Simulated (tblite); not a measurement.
## C₅H₁₀O₂SSi₂: geometry relaxation (part 1 of 2)

System: C₅H₁₀O₂SSi₂, SMILES C#CC(=O)OCS[SiH2]C[SiH3].
Method: GFN2-xTB geometry optimisation, gas phase (tblite 0.8.0).

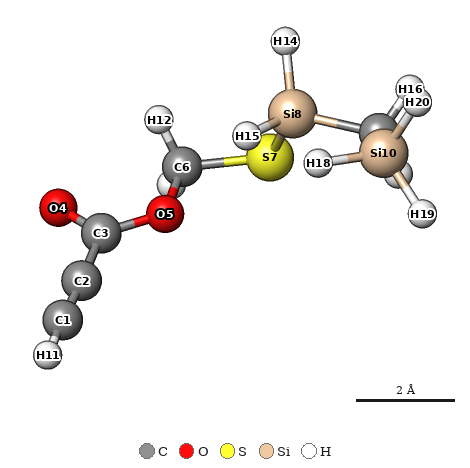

**Figure 1.** The starting structure (ball-and-stick view, seen at a tilt; atoms are numbered from 1 in the order of the input).

### The input
```
{"job": {"kind": "relax", "xc": "GFN2-xTB", "basis": "xTB"}, "charge": 0, "multiplicity": 1}
C      4.121900     2.362900    -0.176400
C      3.691000     1.279000     0.108600
C      3.231500    -0.033900     0.479000
O      3.968900    -0.739200     1.188200
O      2.013900    -0.560800     0.098500
C      1.605400    -1.877700     0.486300
S     -0.025300    -2.144900    -0.244100
Si    -1.379800    -0.788800     0.710800
C     -2.864600    -0.447500    -0.397600
Si    -3.320100     1.355900    -0.358600
H      4.469200     3.343800    -0.441700
H      1.535900    -1.962900     1.577100
H      2.266600    -2.659700     0.053300
H     -1.866300    -1.360300     1.994900
H     -0.704300     0.470400     1.048900
H     -3.728700    -1.040600    -0.013900
H     -2.643700    -0.799900    -1.439900
H     -2.252200     2.111600     0.272900
H     -3.528700     1.888000    -1.733900
H     -4.595700     1.615300     0.343500
```

The first line tells a small driver script what to run in tblite; the rest is the geometry in Å.

Launch command:
```bash
OMP_NUM_THREADS=1 python <driver script> task.json out
```

### What the program printed
```
step      E/eV     max force
  0    -831.60558    3.561
  1    -831.75017    3.518
  2    -831.85552    1.974
  3    -831.88240    2.344
  4    -831.95358    0.783
  5    -832.00506    0.515
  6    -832.02205    0.450
  7    -832.04071    0.311
  8    -832.05254    0.232
  9    -832.06450    0.234
 10    -832.07160    0.299
 11    -832.07757    0.305
 12    -832.08514    0.254
 13    -832.09539    0.366
 14    -832.10514    0.340
 15    -832.11196    0.193
 16    -832.11606    0.188
 17    -832.11893    0.146
 18    -832.12171    0.162
 19    -832.12398    0.121
 20    -832.12593    0.136
 21    -832.12804    0.150
 22    -832.13034    0.158
 23    -832.13240    0.175
 24    -832.13391    0.133
 25    -832.13499    0.085
 26    -832.13600    0.090
 27    -832.13724    0.113
 28    -832.13862    0.114
 29    -832.13993    0.097
 30    -832.14092    0.076
 31    -832.14154    0.056
 32    -832.14190    0.041
 33    -832.14217    0.044
 34    -832.14245    0.045
 35    -832.14278    0.043
 36    -832.14315    0.052
 37    -832.14352    0.055
 38    -832.14388    0.044
 39    -832.14429    0.052
 40    -832.14477    0.055
 41    -832.14531    0.048
 42    -832.14588    0.048
 43    -832.14653    0.060
 44    -832.14739    0.074
 45    -832.14843    0.068
 46    -832.14943    0.065
 47    -832.15027    0.058
 48    -832.15101    0.068
 49    -832.15176    0.066
 50    -832.15252    0.061
 51    -832.15314    0.050
 52    -832.15363    0.052
 53    -832.15417    0.074
 54    -832.15495    0.089
 55    -832.15594    0.113
 56    -832.15674    0.095
 57    -832.15743    0.129
 58    -832.15802    0.067
 59    -832.15929    0.082
 60    -832.16041    0.134
 61    -832.16267    0.166
 62    -832.16465    0.120
 63    -832.16666    0.090
 64    -832.16835    0.118
 65    -832.17024    0.155
 66    -832.17255    0.177
 67    -832.17542    0.168
 68    -832.17958    0.175
 69    -832.18301    0.157
 70    -832.18692    0.253
 71    -832.19470    0.287
 72    -832.20505    0.197
 73    -832.20124    0.532
 74    -832.21345    0.159
 75    -832.21626    0.123
 76    -832.21952    0.086
 77    -832.22447    0.120
 78    -832.22555    0.093
 79    -832.22942    0.106
 80    -832.23258    0.214
 81    -832.23592    0.166
 82    -832.23812    0.113
 83    -832.23944    0.102
 84    -832.24054    0.135
 85    -832.24157    0.105
 86    -832.24322    0.091
 87    -832.24423    0.104
 88    -832.24584    0.105
 89    -832.24705    0.086
 90    -832.24815    0.074
 91    -832.24926    0.058
 92    -832.25055    0.084
 93    -832.25227    0.106
 94    -832.25447    0.225
 95    -832.25790    0.239
 96    -832.26112    0.225
 97    -832.26357    0.128
 98    -832.26485    0.254
 99    -832.26587    0.217
100    -832.26744    0.072
101    -832.26867    0.110
102    -832.26970    0.121
103    -832.27106    0.094
104    -832.27287    0.103
105    -832.27446    0.081
106    -832.27551    0.089
107    -832.27622    0.227
108    -832.27499    0.191
109    -832.27806    0.059
110    -832.27877    0.049
111    -832.27961    0.060
112    -832.27990    0.037
113    -832.28035    0.041
114    -832.28076    0.091
115    -832.28116    0.047
116    -832.28162    0.047
117    -832.28225    0.057
118    -832.28289    0.057
119    -832.28359    0.057
120    -832.28434    0.053
121    -832.28499    0.048
122    -832.28551    0.049
123    -832.28593    0.086
124    -832.28634    0.057
125    -832.28681    0.058
126    -832.28738    0.062
127    -832.28770    0.049
128    -832.28809    0.037
129    -832.28843    0.082
130    -832.28883    0.072
131    -832.28936    0.078
132    -832.29013    0.057
133    -832.29106    0.083
134    -832.29181    0.066
135    -832.29221    0.040
136    -832.29242    0.031
137    -832.29258    0.040
138    -832.29276    0.070
139    -832.29297    0.056
140    -832.29321    0.047
141    -832.29341    0.039
142    -832.29361    0.034
143    -832.29382    0.038
144    -832.29404    0.033
145    -832.29429    0.034
146    -832.29455    0.030
147    -832.29480    0.043
148    -832.29496    0.045
149    -832.29517    0.029
150    -832.29537    0.024
151    -832.29550    0.025
152    -832.29558    0.023
153    -832.29563    0.018
154    -832.29568    0.019
155    -832.29575    0.023
156    -832.29580    0.018
157    -832.29584    0.011
158    -832.29588    0.012
159    -832.29592    0.017
160    -832.29595    0.013
161    -832.29598    0.011
162    -832.29602    0.013
163    -832.29607    0.021
164    -832.29614    0.027
165    -832.29624    0.022
166    -832.29633    0.019
167    -832.29641    0.015
168    -832.29646    0.018
169    -832.29650    0.014
170    -832.29652    0.018
171    -832.29653    0.017
172    -832.29655    0.019
173    -832.29656    0.015
174    -832.29657    0.010
```

### Trajectory as extended XYZ (Å, eV, eV/Å), 11 of the 175 frames kept, from step=0 to step=174
```
20
Properties=species:S:1:pos:R:3:forces:R:3 step=0 energy=-831.60558
C     4.1219    2.3629   -0.1764    0.1100   0.6300  -0.1980
C     3.6910    1.2790    0.1086   -1.0710  -0.3220  -0.4040
C     3.2315   -0.0339    0.4790    0.9370  -2.9130   1.8210
O     3.9689   -0.7392    1.1882   -1.1010   1.2950  -1.1690
O     2.0139   -0.5608    0.0985    0.6710   1.2320  -0.2330
C     1.6054   -1.8777    0.4863    0.4100   0.5170  -0.1160
S    -0.0253   -2.1449   -0.2441    0.1040  -0.3250  -0.3410
Si   -1.3798   -0.7888    0.7108   -0.1250   0.2610   0.9010
C    -2.8646   -0.4475   -0.3976   -0.1610  -1.4310  -0.5210
Si   -3.3201    1.3559   -0.3586   -0.7950   1.1610  -0.6060
H     4.4692    3.3438   -0.4417   -0.1530  -0.7830   0.2580
H     1.5359   -1.9629    1.5771    0.2000   0.0030  -0.1450
H     2.2666   -2.6597    0.0533   -0.2340   0.5060   0.3300
H    -1.8663   -1.3603    1.9949    0.2520   0.0020  -0.2980
H    -0.7043    0.4704    1.0489    0.2190  -0.2790  -0.0780
H    -3.7287   -1.0406   -0.0139    0.6440   0.2830  -0.4670
H    -2.6437   -0.7999   -1.4399   -0.3440   0.2820   0.8700
H    -2.2522    2.1116    0.2729    0.0500   0.2210   0.0830
H    -3.5287    1.8880   -1.7339    0.1180  -0.1850   0.3170
H    -4.5957    1.6153    0.3435    0.2690  -0.1530  -0.0040
20
Properties=species:S:1:pos:R:3:forces:R:3 step=17 energy=-832.11893
C     4.0235    2.2785   -0.1815   -0.0290  -0.1250   0.0500
C     3.6092    1.1909    0.1140    0.0390   0.0380   0.0270
C     3.2185   -0.1322    0.5361   -0.0100  -0.0270   0.0130
O     3.9006   -0.8661    1.2020    0.1070   0.0990  -0.0070
O     1.9914   -0.4515    0.1026   -0.0660   0.0040  -0.0310
C     1.5726   -1.7570    0.4612   -0.0060  -0.0030  -0.0080
S    -0.0141   -2.1271   -0.2980   -0.0130  -0.0720  -0.1110
Si   -1.3430   -0.7869    0.7624   -0.0390   0.0540   0.0910
C    -2.8259   -0.4277   -0.3641    0.0940   0.0280   0.0380
Si   -3.3580    1.4066   -0.4023   -0.0010   0.0020  -0.0170
H     4.3809    3.2311   -0.4423   -0.0280   0.0190  -0.0320
H     1.5279   -1.8456    1.5499   -0.1020  -0.0120   0.0320
H     2.2859   -2.4928    0.0802    0.0130  -0.0300  -0.0160
H    -1.7265   -1.4572    2.0105    0.0370   0.0290  -0.0510
H    -0.5050    0.3727    1.0534   -0.0390   0.0100   0.0160
H    -3.6765   -1.0326   -0.0506    0.0650  -0.0070   0.0190
H    -2.5865   -0.7528   -1.3757    0.0140   0.0040  -0.0260
H    -2.3402    2.2482    0.2234    0.0380   0.0390   0.0150
H    -3.5415    1.8550   -1.7843   -0.0440  -0.0420   0.0180
H    -4.5984    1.5572    0.3590   -0.0290  -0.0070  -0.0200
20
Properties=species:S:1:pos:R:3:forces:R:3 step=35 energy=-832.14278
C     3.9803    2.2646   -0.1845   -0.0050  -0.0240   0.0100
C     3.5795    1.1795    0.1352    0.0120   0.0000  -0.0020
C     3.2127   -0.1515    0.5554    0.0280   0.0040   0.0110
O     3.9265   -0.8781    1.1945   -0.0110  -0.0020  -0.0100
O     1.9783   -0.4704    0.1415    0.0170   0.0220   0.0060
C     1.5394   -1.7784    0.4612    0.0260   0.0130   0.0090
S    -0.0149   -2.0803   -0.3879    0.0090  -0.0170   0.0130
Si   -1.2849   -0.7555    0.7653   -0.0270   0.0280   0.0150
C    -2.7676   -0.3934   -0.3507    0.0140  -0.0190  -0.0010
Si   -3.3668    1.4183   -0.4022    0.0150  -0.0400   0.0060
H     4.3193    3.2178   -0.4710   -0.0330  -0.0160   0.0020
H     1.4116   -1.8795    1.5426   -0.0110  -0.0110   0.0130
H     2.2677   -2.5170    0.1162    0.0010  -0.0120  -0.0200
H    -1.6307   -1.4752    1.9949    0.0170   0.0180  -0.0220
H    -0.4616    0.4048    1.0936   -0.0160  -0.0060  -0.0180
H    -3.5958   -1.0298   -0.0409   -0.0030   0.0120   0.0040
H    -2.5165   -0.7111   -1.3630   -0.0020   0.0180  -0.0140
H    -2.3687    2.3098    0.1892    0.0030   0.0130  -0.0070
H    -3.6025    1.8039   -1.7933   -0.0210   0.0160  -0.0120
H    -4.6105    1.5322    0.3597   -0.0140   0.0040   0.0190
20
Properties=species:S:1:pos:R:3:forces:R:3 step=52 energy=-832.15363
C     3.8921    2.2353   -0.1777    0.0100  -0.0020   0.0130
C     3.6168    1.1280    0.1920   -0.0150   0.0230   0.0030
C     3.2796   -0.2114    0.6078    0.0130  -0.0070  -0.0070
O     4.0084   -0.9683    1.1892    0.0100   0.0040  -0.0130
O     2.0204   -0.4924    0.2392    0.0040  -0.0140   0.0080
C     1.5638   -1.8061    0.4941   -0.0410  -0.0110  -0.0040
S     0.0223   -2.0363   -0.4030   -0.0340  -0.0330  -0.0100
Si   -1.2524   -0.6918    0.7250    0.0050   0.0290   0.0070
C    -2.7493   -0.3644   -0.3844    0.0230  -0.0240   0.0050
Si   -3.4092    1.4279   -0.4018    0.0060  -0.0510   0.0070
H     4.1384    3.2057   -0.4966    0.0160   0.0060   0.0070
H     1.4067   -1.9579    1.5660    0.0100   0.0060   0.0050
H     2.2828   -2.5428    0.1233   -0.0010   0.0260   0.0170
H    -1.5519   -1.3904    1.9790   -0.0170   0.0290  -0.0300
H    -0.4667    0.5052    1.0045    0.0390  -0.0100  -0.0050
H    -3.5536   -1.0356   -0.0847   -0.0120   0.0200  -0.0100
H    -2.4885   -0.6554   -1.4024    0.0010   0.0180  -0.0080
H    -2.3946    2.3589    0.0973   -0.0200  -0.0100  -0.0180
H    -3.7788    1.8011   -1.7689   -0.0040  -0.0110   0.0120
H    -4.5915    1.5013    0.4580    0.0070   0.0100   0.0230
20
Properties=species:S:1:pos:R:3:forces:R:3 step=70 energy=-832.18692
C     3.7716    2.1893   -0.0621   -0.0440  -0.1270   0.0380
C     3.6137    1.0520    0.2875   -0.0280   0.0710  -0.0330
C     3.3525   -0.3262    0.6275    0.0220  -0.1380   0.0150
O     4.1675   -1.1452    0.9580   -0.1900   0.1440  -0.0850
O     2.0297   -0.5524    0.4935    0.0720  -0.0960   0.0290
C     1.5685   -1.8804    0.6332   -0.0720  -0.0520  -0.0260
S     0.0355   -2.0761   -0.3185    0.2200  -0.0800   0.0250
Si   -1.1451   -0.4951    0.5624    0.0220   0.0540   0.1410
C    -2.6700   -0.2872   -0.5320    0.0410  -0.0620   0.0300
Si   -3.5436    1.3957   -0.3657   -0.0070  -0.0200   0.0050
H     3.9037    3.1854   -0.3652    0.0730   0.0480   0.0180
H     1.3811   -2.1229    1.6855   -0.0050   0.0930  -0.0630
H     2.3024   -2.5834    0.2260   -0.0360   0.0130   0.0180
H    -1.5073   -0.9365    1.9154    0.0360   0.0130  -0.0480
H    -0.2436    0.6450    0.6277   -0.0650   0.1010  -0.0200
H    -3.3536   -1.0976   -0.2725   -0.0800   0.0840  -0.1050
H    -2.3980   -0.4423   -1.5772    0.0150  -0.0050   0.0490
H    -2.5271    2.4444   -0.2459   -0.0460   0.0020  -0.0160
H    -4.3619    1.6433   -1.5604    0.0260  -0.0310   0.0980
H    -4.3811    1.4009    0.8387    0.0470  -0.0130  -0.0680
```

Run time: the GFN2-xTB geometry optimisation behind this (20 atoms in its input) took 3.6 s on one thread of Arm Neoverse N1, with a peak memory of 0.18 GiB. The host was shared with other jobs, which can slow a run.
